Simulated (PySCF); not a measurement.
Input

```
{"job": {"kind": "sp", "xc": "wB97X", "basis": "def2-TZVP", "d3": "d3bj", "grid": 2}, "charge": 0, "multiplicity": 1}
C     -1.436788     0.725946     0.131359
Si    -0.064865    -0.375171    -0.520521
C      1.595914     0.227089     0.109574
O     -0.324060    -1.978292    -0.111894
H     -1.300804     1.763204    -0.214723
H     -1.450447     0.743239     1.233318
H     -2.421895     0.378475    -0.215722
H     -0.074517    -0.370695    -2.011688
H      2.409597    -0.426982    -0.239296
H      1.625012     0.249055     1.211144
H      1.803351     1.248365    -0.248197
H     -0.357640    -2.183982     0.826080
```

Command:

```sh
OMP_NUM_THREADS=1 python redox_run.py task.json out
```

Geometry: PBE0-D3(BJ)/def2-SVP.

The calculation used DFT single point, gas phase, functional wB97X (PySCF).

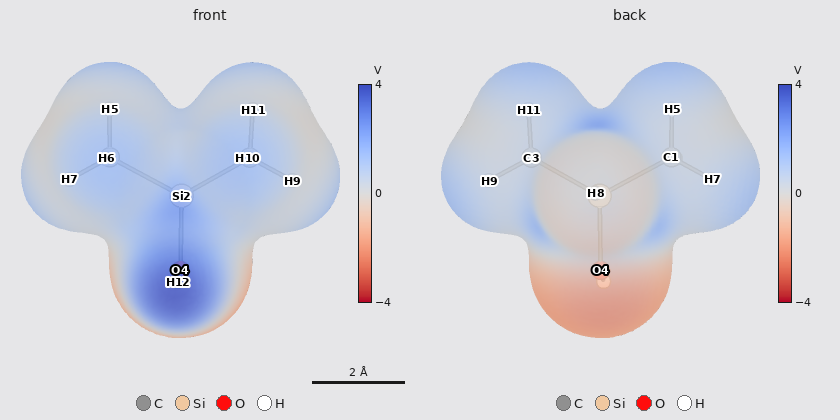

C₂H₈OSi (dimethylsilanol). The electrostatic potential painted on the density surface at 0.004 e/bohr³, seen from the front and from behind; red is negative and blue positive.

Question: Where is the surface potential most negative and most positive?

Answer: The most negative region (about −1.8 V) lies over O4, the most positive (about +3.4 V) over H12. O4 is a likely acceptor of a hydrogen bond.

The PySCF run behind this (12 atoms in its input) took 10 s on one thread of Arm Neoverse V1, with a peak memory of 0.8 GiB. The host was shared with other jobs, which can slow a run.
